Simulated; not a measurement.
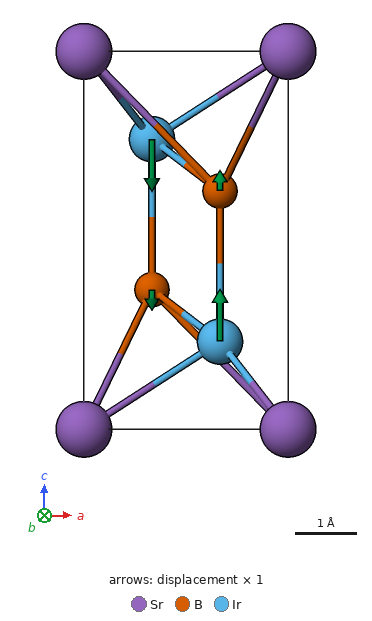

A relaxation of a crystal of SrB2Ir2 (built on the Mn2ZnAs2 type) (coarse preliminary run). The starting structure is drawn; green arrows show the displacements (the part carried along by the change of the cell is left out), at their true length.

The picture is a ball-and-stick view of the cell of the calculation, seen along the b axis.

Case: Mn2ZnAs2 type (P-3m1, No. 164).

All numbers below come from an electronic-structure code, DFT PBE, scalar-relativistic, plane waves, PAW. Settings: plane-wave cutoff 420 eV; k-point mesh 6 × 6 × 4; occupations gaussian; smearing width 0.1 eV; no spin polarisation; cell and atoms relaxed; force threshold 0.04 eV/Å; at most 70 steps.

**Which element moves most?**

Iridium: up to 0.89 Å, against 0.36 Å for boron.

**Describe the change and its energy.**

The energy falls by 1359 meV per atom in 10 accepted moves (12 points after the start). The largest force component goes from 6.2 to 0.00062 eV/Å. The pressure goes from −6.62 to 0.02 GPa. The SCF was repeated twice at an unchanged geometry on a basis and grid sized afresh for the cell, which shifted the energy by 1.1 meV per atom at most. The largest moves relative to the cell, 0.89 Å, are those of Ir atoms. Largest moves by element: Ir 0.89 Å, B 0.36 Å. Sr stays in place. The drawn cell changes as follows: a = b 3.895 → 3.598 Å (−7.6 %), c 6.245 → 7.071 Å (+13.2 %); the volume changes by −3.4 %. Near-neighbour distances that change, for instance: Ir–Sr 2.675 → 3.272 Å, B–Ir 2.407 → 2.096 Å, Sr–Sr 3.895 → 3.598 Å, B–Ir 2.488 → 2.292 Å. The space group stays P-3m1 (No. 164). The run took 48 s on 1 thread of Arm Neoverse V1, on a shared host, peak memory 0.38 GiB.
